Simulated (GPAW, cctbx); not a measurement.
# How the cutoff changes the density of ZnNi₃C

ZnNi₃C, cubic, space group Pm3̄m (No. 221), a = 3.784 Å. Three structure factors of the conventional cell, by PBE in GPAW, with cutoffs from 250 eV to 750 eV on a 6 × 6 × 6 mesh. The cell and the atoms were relaxed with PBE first.

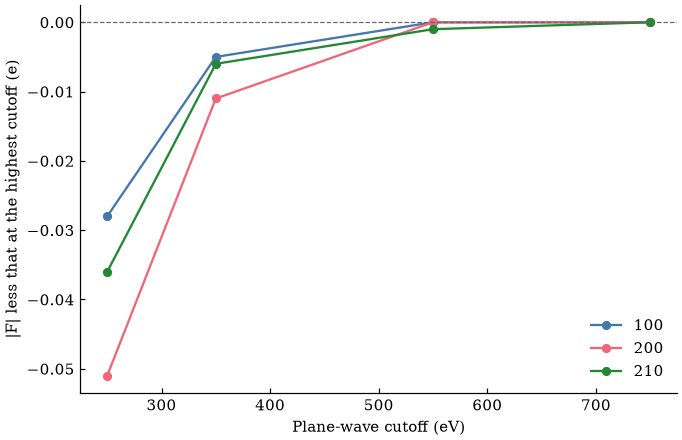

At 250 eV the worst of the three is off by 0.051 e from the last run. From 550 eV on, all three stay within 0.005 e of it. Bonding changes these structure factors by 0.47, 0.13 and 0.10 e.

Unless a measurement is named, the values are calculated.

Wall times of the underlying runs (ZnNi3C), on shared hosts:

| program | run | level | atoms | k-mesh | cutoff | hardware | runs | wall time |
| --- | --- | --- | --- | --- | --- | --- | --- | --- |
| GPAW | SCF and density | PBE, spin-polarised | 5 | 6×6×6 | 550 eV | 4 MPI ranks of Arm Neoverse N1 | 1 | 52 s |
| cctbx | structure factors | – | – | – | – | 1 thread of Arm Neoverse N1 | 4 | 0.44 to 0.8 s each |
| GPAW | SCF and density | PBE, spin-polarised | 5 | 6×6×6 | 250 eV | 4 MPI ranks of Arm Neoverse N1 | 1 | 20 s |
| GPAW | SCF and density | PBE, spin-polarised | 5 | 6×6×6 | 350 eV | 4 MPI ranks of Arm Neoverse N1 | 1 | 35 s |
| GPAW | SCF and density | PBE, spin-polarised | 5 | 6×6×6 | 750 eV | 4 MPI ranks of Arm Neoverse N1 | 1 | 64 s |

Each time is that of one step. Some steps read the files of earlier runs, which need not all be listed here.
